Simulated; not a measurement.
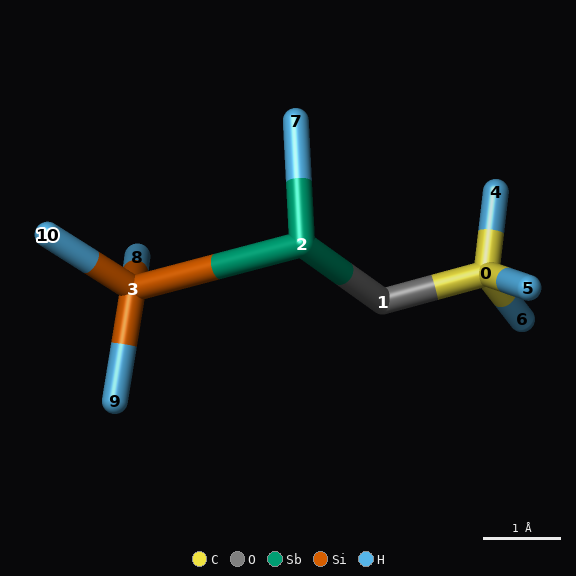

The picture shows the input geometry. Atoms are numbered from 0, in the order of the input.

The calculation was set up as follows.

```yaml
crystal:
  periodic: [false, false, false]
  atoms:
    - {symbol: C, position_ang: [0.765106, 2.061067, -0.589515]}
    - {symbol: O, position_ang: [0.683821, 0.787724, -0.001985]}
    - {symbol: Sb, position_ang: [-1.081406, 0.233774, 0.706009]}
    - {symbol: Si, position_ang: [-0.326145, -2.232630, 0.737344]}
    - {symbol: H, position_ang: [0.213062, 2.113568, -1.538351]}
    - {symbol: H, position_ang: [0.388545, 2.857743, 0.068088]}
    - {symbol: H, position_ang: [1.818410, 2.268204, -0.798577]}
    - {symbol: H, position_ang: [-1.818363, -0.013112, -0.834256]}
    - {symbol: H, position_ang: [0.342773, -2.593172, -0.537677]}
    - {symbol: H, position_ang: [0.606539, -2.450316, 1.873429]}
    - {symbol: H, position_ang: [-1.527042, -3.089852, 0.936092]}
basis:
  gaussian: {orbitals: def2-SVP}
hamiltonian: {xc: {name: revPBE}}
md: {timestep: 0.5 fs, n_steps: 50, ensemble: nvt_nose_hoover, temperature: 300, initial_velocities: maxwell_boltzmann, seed: 8}
```

Command:

```sh
dft run in.yaml --threads 4 --pin off --events-out ev --progress --plain --max-ram 10444MiB
```

What the program printed (its end):

```
mean field -17606.18451123 eV, -647.0153468874 hartree, gradient 2.0e-5 eV, S^2 0.000000; 1 other end points of the search recorded, 0 dependent functions left out
the calculation of the forces begins
reference -17606.18456006 eV, -647.0153486817 hartree; 29, 29 occupied and 78, 78 virtual orbitals, 1219 factors
md step    50: t =    25.00 fs  T =   134.4 K  F+E_penalty+E_count = -17606.18451123 eV  E_kin = 0.156404 eV  conserved = -17606.03066275 eV  (29 SCF iters)
Total energy: -17606.18456006 eV, -647.0153486817 hartree
Atom 0 at     0.742896     2.082086    -0.581571 Å, force    -0.751781    -0.605180     0.490802 eV/Å
Atom 1 at     0.802183     0.741067    -0.045379 Å, force    -0.544668     0.529535    -0.097488 eV/Å
Atom 2 at    -1.102291     0.261105     0.709289 Å, force     0.703525    -0.672959    -0.595817 eV/Å
Atom 3 at    -0.288241    -2.331751     0.730803 Å, force     0.194508     0.093864     1.081533 eV/Å
Atom 4 at    -0.169639     2.189290    -1.227556 Å, force     0.300411     0.271499    -0.137788 eV/Å
Atom 5 at     0.652803     2.831976     0.241159 Å, force     0.132323     0.202248    -0.130745 eV/Å
Atom 6 at     1.633691     2.312493    -1.190439 Å, force     0.289281    -0.134000    -0.051603 eV/Å
Atom 7 at    -1.908040     0.236819    -0.906335 Å, force     0.267328    -0.121866     0.458009 eV/Å
Atom 8 at     0.806402    -2.791535    -0.214755 Å, force    -0.389361     0.189875    -0.171334 eV/Å
Atom 9 at     0.401310    -2.525905     2.134358 Å, force    -0.552347     0.164761    -0.742314 eV/Å
Atom 10 at    -1.539878    -3.209638     0.712467 Å, force     0.350781     0.082224    -0.103254 eV/Å
Dipole moment:    -0.298463     0.183274     0.032713 e Å
```

The calculation finished and met its thresholds.

Cost: the calculation behind this (11 atoms in its input) took 56 s on 4 threads of Arm Neoverse V1. The host was shared, and the program was a development build.
